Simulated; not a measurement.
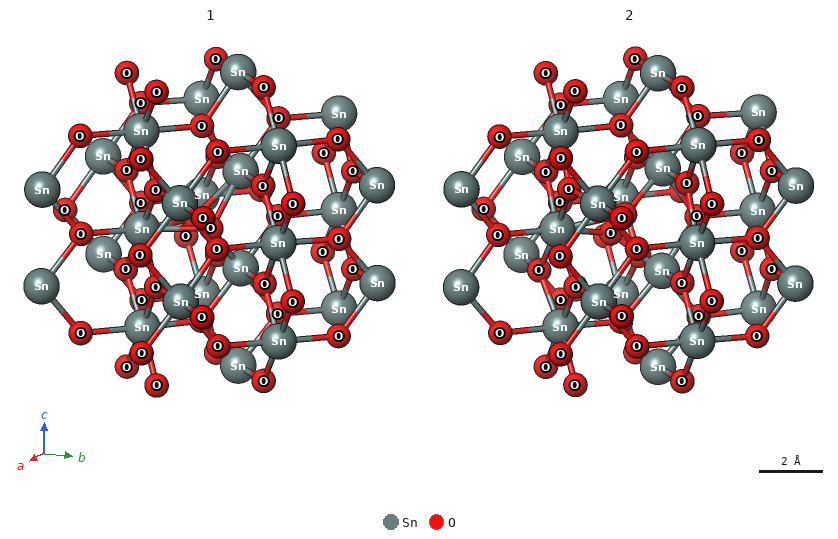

Two geometries of a defect cell of composition Sn₂₄O₄₉ (cell charge −1), drawn at one scale. One is the start of a relaxation, the other its converged end. A ball-and-stick model of the atoms within 5.8 Å of the atom that moves most (axes of the cell of the calculation (origin shifted)), seen slightly off an axis.

Level of theory: DFT, PBEsol, PAW, plane waves. (plane-wave cutoff 420 eV; k-point mesh 1 × 1 × 1; mesh shifted by (0.25, 0.25, 0.25); collinear spin; atoms relaxed in a fixed cell; force threshold 0.03 eV/Å; at most 80 steps)

Q: Which geometry has the lower energy?

A: Structure 2 is the relaxed one. Over 6 accepted moves (7 points after the start) the energy falls by 1.533 eV per cell of the calculation. The largest force component goes from 2.3 to 0.018 eV/Å. 1 step only repeated the SCF at the same geometry. The atom that moves furthest is an O atom (0.48 Å along [0 −1 2]). By element the largest moves are O 0.48 Å, Sn 0.14 Å. The lattice vectors keep their values. Some distances before and after: O–Sn 2.165 → 2.687 Å, O–Sn 2.209 → 2.696 Å, O–Sn 2.184 → 2.046 Å, O–Sn 2.038 → 2.105 Å. Bond angles that change, for instance: Sn–O–O 69.7° → 97.5°, Sn–O–O 71.7° → 98.1°, Sn–O–Sn 117.5° → 138.2°. The program noted that the starting moments weren't kept.

Limits of the set-up: the cell is charged, on a uniform background, and energies carry no finite-size correction.

Run time: the PBEsol relaxation behind this (73 atoms in its input) took 26 s (wall time) on one NVIDIA H100 GPU, with 4 threads of AMD EPYC 7R13. The command was `dft run in.yaml --threads 4 --pin off --max-ram 61750MiB --runs-dir r --events-out ev --progress --plain --backend cuda --devices 0, --max-vram 37GiB`. The host was shared, and the program was a development build.
